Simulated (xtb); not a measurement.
# GFN1-xTB run of C3H8FNSi (SMILES C/C(=C/F)[SiH2]N)

Aim: the vertical singlet–triplet gap of C3H8FNSi at GFN1-xTB, from 2 runs. 

Program for the calculation: xtb 6.7.1.

16 further runs of the same task are left out: 16 set aside as unsound or not needed.

## Step 1: Starting point

C3H8FNSi: 14 atoms, total charge 0, spin state singlet. SMILES: `C/C(=C/F)[SiH2]N`. Geometry: relaxed at GFN2-xTB. This is one conformer, not always the lowest.

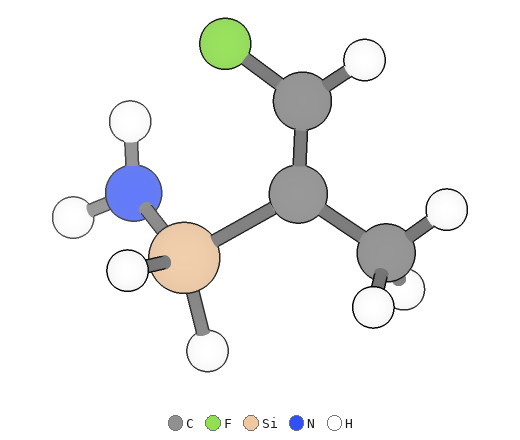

The structure, seen from a chosen angle (carbon grey, fluorine green, silicon light orange, nitrogen blue, hydrogen white).

## Step 2: Energy and gradient at GFN1-xTB

Contents of geom.xyz:

```xyz
14

C      0.34282000    -1.84287000     0.53579000
C      0.20923000    -0.56190000    -0.22348000
C      0.13579000    -0.59632000    -1.54075000
F      0.02541000     0.52782000    -2.28963000
Si     0.19336000     1.05470000     0.76491000
N     -1.09461000     2.00552000     0.13816000
H      0.37403000    -2.70512000    -0.12811000
H      1.25367000    -1.82461000     1.13233000
H     -0.49592000    -1.95503000     1.22080000
H      0.14857000    -1.47739000    -2.17056000
H     -0.16287000     0.77310000     2.15690000
H      1.55043000     1.62615000     0.69897000
H     -1.19112000     2.08044000    -0.86235000
H     -1.28880000     2.89553000     0.56702000
```

The run is started by

```console
xtb geom.xyz --grad --chrg 0 --gfn 1 --parallel 1 > xtb.out 2> xtb.err
```

What it wrote:

```text
* xtb version 6.7.1
[...]
          :  # basis functions                  46          :
[...]
          :  # electrons                        36          :
[...]
          :  Hamiltonian                  GFN1-xTB          :
[...]
          :  net charge                          0          :
          :  unpaired electrons                  0          :
[...]
   *** convergence criteria satisfied after 10 iterations ***
[...]
         ::                     SUMMARY                     ::
         :::::::::::::::::::::::::::::::::::::::::::::::::::::
         :: total energy             -20.877356309740 Eh    ::
         :: gradient norm              0.032275345332 Eh/a0 ::
         :: HOMO-LUMO gap              4.627795571884 eV    ::
         ::.................................................::
         :: SCC energy               -21.096500706916 Eh    ::
         :: -> electrostatic           0.034373290206 Eh    ::
         :: repulsion energy           0.224344370542 Eh    ::
         :: dispersion energy         -0.005199973366 Eh    ::
         :: halogen bond corr.         0.000000000000 Eh    ::
         :: add. restraining           0.000000000000 Eh    ::
         :: total charge               0.000000000000 e     ::
         :::::::::::::::::::::::::::::::::::::::::::::::::::::
[...]
        18        2.0000           -0.4208389             -11.4516 (HOMO)
        19                         -0.2507706              -6.8238 (LUMO)
[...]
     #   Z sym  total        # sym  WBO       # sym  WBO       # sym  WBO
 ---------------------------------------------------------------------------
     1   6 C    3.998 --     2 C    1.004     7 H    0.983     9 H    0.972
                             8 H    0.971
     2   6 C    3.944 --     3 C    1.825     1 C    1.004     5 Si   0.979
     3   6 C    3.857 --     2 C    1.825    10 H    0.963     4 F    0.922
     4   9 F    1.085 --     3 C    0.922
     5  14 Si   4.456 --     6 N    1.364     2 C    0.979    11 H    0.936
                            12 H    0.928
     6   7 N    3.221 --     5 Si   1.364    14 H    0.910    13 H    0.899
     7   1 H    1.002 --     1 C    0.983
     8   1 H    1.006 --     1 C    0.971
     9   1 H    1.007 --     1 C    0.972
    10   1 H    1.010 --     3 C    0.963
    11   1 H    0.989 --     5 Si   0.936
[...]
          | TOTAL ENERGY              -20.877356309740 Eh   |
          | GRADIENT NORM               0.032275345332 Eh/α |
          | HOMO-LUMO GAP               4.627795571884 eV   |
           -------------------------------------------------
[...]
```

Standard error:

```text
normal termination of xtb
```

Run time: 0.051 s. Hardware: 1 thread of AMD EPYC 9R14 (Zen 4), shared host.

## Step 3: The triplet, same level

Contents of in.coord:

```
$coord angs
     0.3428200    -1.8428700     0.5357900  C
     0.2092300    -0.5619000    -0.2234800  C
     0.1357900    -0.5963200    -1.5407500  C
     0.0254100     0.5278200    -2.2896300  F
     0.1933600     1.0547000     0.7649100  Si
    -1.0946100     2.0055200     0.1381600  N
     0.3740300    -2.7051200    -0.1281100  H
     1.2536700    -1.8246100     1.1323300  H
    -0.4959200    -1.9550300     1.2208000  H
     0.1485700    -1.4773900    -2.1705600  H
    -0.1628700     0.7731000     2.1569000  H
     1.5504300     1.6261500     0.6989700  H
    -1.1911200     2.0804400    -0.8623500  H
    -1.2888000     2.8955300     0.5670200  H
$end
```

The run is started by

```console
xtb in.coord --grad --json -u 2 --gfn 1 > xtb.out
```

What it wrote:

```text
* xtb version 6.7.1
[...]
          :  # basis functions                  46          :
[...]
          :  # electrons                        36          :
[...]
          :  Hamiltonian                  GFN1-xTB          :
[...]
          :  net charge                          0          :
          :  unpaired electrons                  2          :
[...]
   *** convergence criteria satisfied after 22 iterations ***
[...]
         ::                     SUMMARY                     ::
         :::::::::::::::::::::::::::::::::::::::::::::::::::::
         :: total energy             -20.703237308707 Eh    ::
         :: gradient norm              0.265884778364 Eh/a0 ::
         :: HOMO-LUMO gap              1.913713797503 eV    ::
         ::.................................................::
         :: SCC energy               -20.922381705883 Eh    ::
         :: -> electrostatic           0.029170382139 Eh    ::
         :: repulsion energy           0.224344370542 Eh    ::
         :: dispersion energy         -0.005199973366 Eh    ::
         :: halogen bond corr.         0.000000000000 Eh    ::
         :: add. restraining           0.000000000000 Eh    ::
         :: total charge              -0.000000000000 e     ::
         :::::::::::::::::::::::::::::::::::::::::::::::::::::
[...]
        19        1.0000           -0.2420733              -6.5872 (HOMO)
        20                         -0.1717457              -4.6734 (LUMO)
[...]
     #   Z sym  total        # sym  WBO       # sym  WBO       # sym  WBO
 ---------------------------------------------------------------------------
     1   6 C    3.994 --     2 C    1.045     7 H    0.982     9 H    0.949
                             8 H    0.945
     2   6 C    3.489 --     5 Si   1.183     3 C    1.062     1 C    1.045
     3   6 C    3.183 --     2 C    1.062     4 F    1.013    10 H    0.964
     4   9 F    1.135 --     3 C    1.013
     5  14 Si   4.540 --     6 N    1.288     2 C    1.183    11 H    0.929
                            12 H    0.881
     6   7 N    3.193 --     5 Si   1.288    14 H    0.913    13 H    0.902
     7   1 H    1.002 --     1 C    0.982
     8   1 H    1.011 --     1 C    0.945
     9   1 H    1.008 --     1 C    0.949
    10   1 H    1.008 --     3 C    0.964
    11   1 H    0.988 --     5 Si   0.929
[...]
          | TOTAL ENERGY              -20.703237308707 Eh   |
          | GRADIENT NORM               0.265884778364 Eh/α |
          | HOMO-LUMO GAP               1.913713797503 eV   |
           -------------------------------------------------
[...]
```

Standard error:

```text
normal termination of xtb
```

Wall time 0.047 s (1 thread of AMD EPYC 9R14 (Zen 4), shared host).

## Step 4: Results

At GFN1-xTB:

| quantity | value |
| --- | --- |
| singlet: total energy | -20.87736 Eh |
| singlet: dipole moment | 0.18 D |
| singlet: HOMO energy | -11.45 eV |
| singlet: LUMO energy | -6.82 eV |
| singlet: HOMO–LUMO gap | 4.63 eV |
| singlet: dispersion energy | -13.65 kJ/mol |
| singlet: largest force on an atom | 0.856 eV/Å |
| triplet: total energy | -20.70324 Eh |
| triplet: dipole moment | 0.65 D |
| triplet: HOMO energy (partly filled) | -6.59 eV |
| triplet: LUMO energy | -4.67 eV |
| triplet: dispersion energy | -13.65 kJ/mol |
| triplet: largest force on an atom | 9.790 eV/Å |
| vertical energy of the triplet above the singlet | 4.738 eV |

In words: The method runs without spin polarisation, so open shells lack the exchange term that lowers high spin: such gaps come out too high and can have the wrong sign. The largest force (singlet) is 0.86 eV/Å: the shape isn't a stationary point for this species at this level. At this shape the triplet lies 4.74 eV (457 kJ/mol) above the singlet. Mulliken charges (triplet) run from -0.46 on N6 to +0.26 on Si5.
